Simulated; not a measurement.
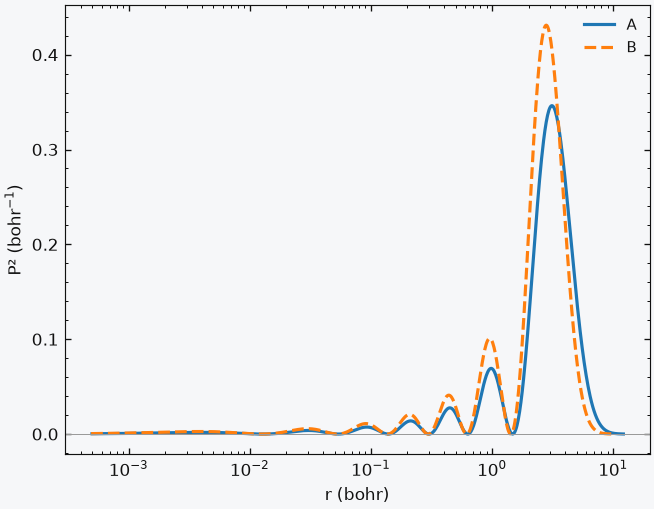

Two nuclei with the same 101 electrons, [Rn] 5f14 7s1, were computed: Z = 101.5 with 101 electrons; Z = 102.5 with 101 electrons. The calculation used the in-house radial solver at this level: Dirac Kohn-Sham, BLYP, spin-unpolarised, spherical densities, finite nucleus.

The plot shows P² of the 7s orbital in both runs (large components where relativistic).

**Which curve belongs to which run?**

A is Z = 101.5 with 101 electrons (⟨r⟩ = 3.71 bohr, eigenvalue −6.22 eV); B is Z = 102.5 with 101 electrons (⟨r⟩ = 3.18 bohr, eigenvalue −13.9 eV). The larger nuclear charge pulls the orbital in.

Run times: of two timed runs behind this, the shorter took 0.26 s of wall time and the longer 0.27 s, on one thread (processor not recorded).
